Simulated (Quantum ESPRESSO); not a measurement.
# The atoms of amorphous germanium

Amorphous germanium at 5.19 g/cm³. The cell comes from a melt at 3500 K, run with Tersoff's potential (1989) and cooled to 300 K at 5 K/ps, and the energy was minimised. The frame is the periodic cell.

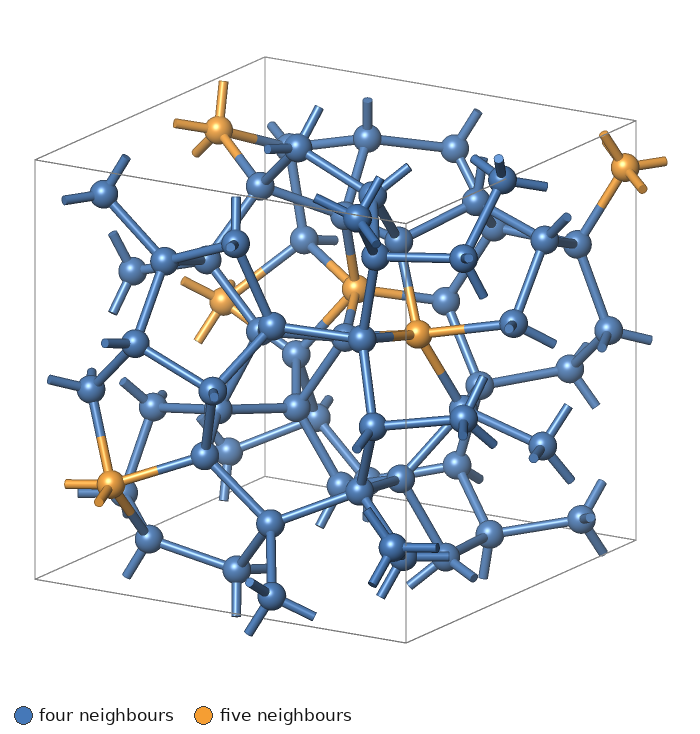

91 % of the atoms have four neighbours and 9 % five. Sticks that end in the air lead to the next copy of the cell.

Unless a measurement is named, the values are calculated.

The run (Quantum ESPRESSO's pw.x, SCF, PBE, Ge, 66 atoms, k-mesh 1×1×1) took 15 min on 1 thread of Arm Neoverse V1, shared host.

[This study's Quantum ESPRESSO runs used version 7.5.]
